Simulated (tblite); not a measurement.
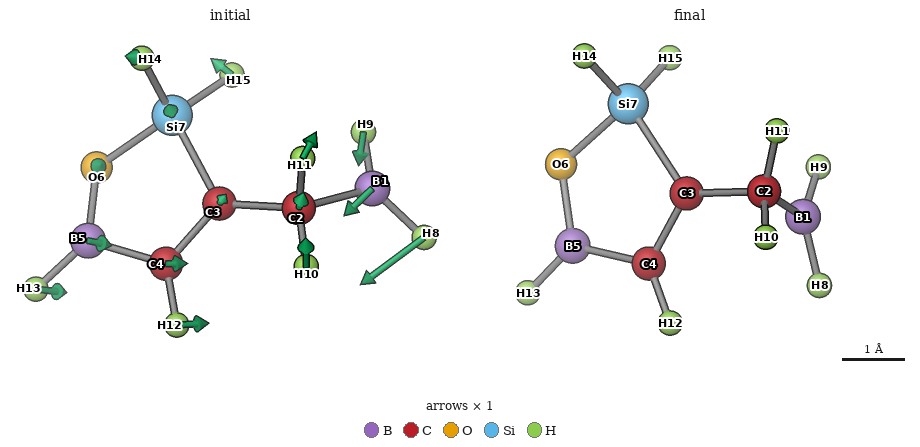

The structure of C3H8B2OSi before (left) and after (right) a relaxation, at one scale. The green arrows give the displacements, at their true length.

Style: ball-and-stick. Shown at a tilt.

The calculation used GFN2-xTB geometry optimisation, gas phase (tblite 0.8.0). 

Q: What changed between the two?

A: After 141 geometry steps the energy has fallen by 82.4 kJ/mol. The largest move after the best rigid fit is that of H8, 1.32 Å. Largest moves by element: H 1.32 Å, B 0.68 Å, C 0.40 Å, O 0.37 Å, Si 0.33 Å. Among the contacts that change: B1–C3 2.528 → 2.022 Å, B5–O6 1.469 → 1.355 Å, O6–Si7 1.715 → 1.650 Å, C2–H11 1.132 → 1.085 Å. Bond angles that change, for instance: B1–C2–C3 111.2° → 82.6°, B5–O6–Si7 101.0° → 115.6°, B1–C2–H11 105.0° → 119.2°. Among other motions, torsion angles change about C2–C3 by about 40°, O6–Si7 by about 25°. The run took 0.86 s on 1 thread of Arm Neoverse V1, with other jobs on the host.
